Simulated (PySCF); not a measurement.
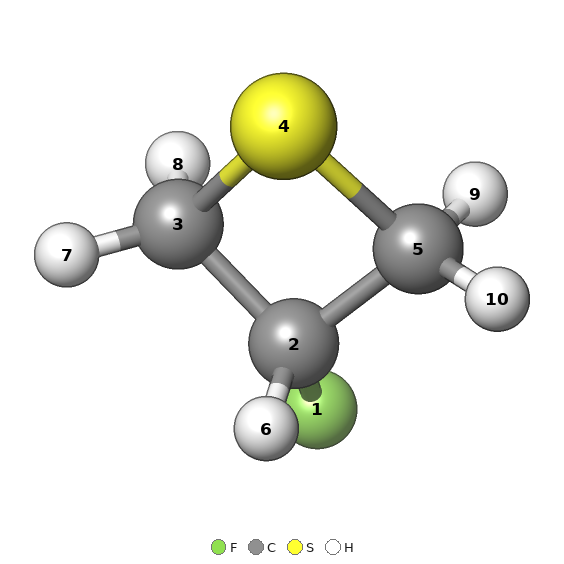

Numbered structure. The geometry was computed by an optimisation with PBE0-D3(BJ)/def2-SVP. No frequency run is at hand to confirm it as a minimum.

Give the bond lengths.

```
  bond  length (Å)   order
 F1–C2       1.366  single
 C2–C3       1.523  single
 C2–C5       1.523  single
 C2–H6       1.103  single
 C3–S4       1.839  single
 C3–H7       1.098  single
 C3–H8       1.101  single
 S4–C5       1.839  single
 C5–H9       1.102  single
C5–H10       1.098  single
```

Cost: the PBE0-D3(BJ)/def2-SVP geometry optimisation behind this (10 atoms in its input) needed 19 s (wall time) on one thread of Arm Neoverse V2, with a peak memory of 0.42 GiB. The host was shared with other jobs.
